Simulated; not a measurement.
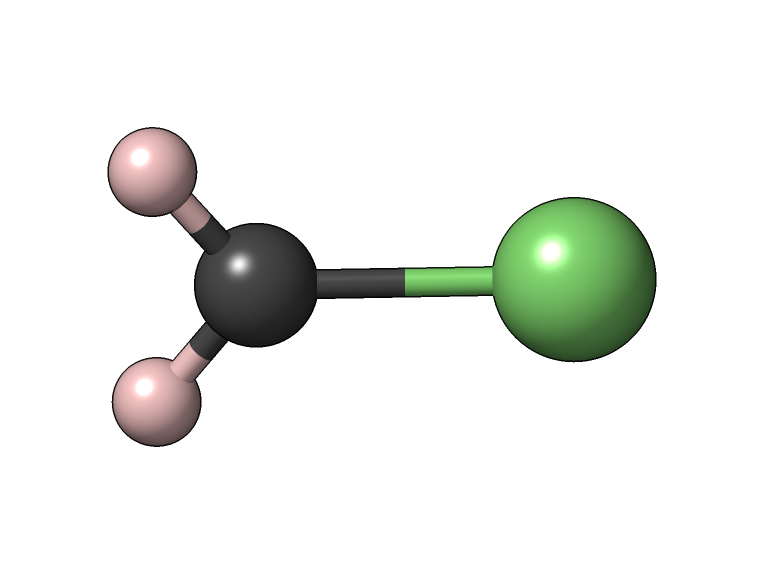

Rendered structure (ball-and-stick style). Every bond is drawn as one stick, whatever its order. Colours: lithium green, carbon dark grey, hydrogen pink.

Charge +1, singlet. The geometry was computed by an optimisation with PBE-D4/def2-SVP. No frequency run is at hand to confirm it as a minimum.

### Count the atoms of each element.

CH₂Li⁺, 4 atoms: 1 carbon, 2 hydrogen and 1 lithium.

### How many atoms are distinct by symmetry?

3: 1 Li, 1 C, 2 H.

### Give the symmetry (Schoenflies symbol).

C2v.

Cost: the run behind this (4 atoms in its input) needed 7 s of wall time on 2 threads of Arm Neoverse V2. The host was shared, and the program was a development build.
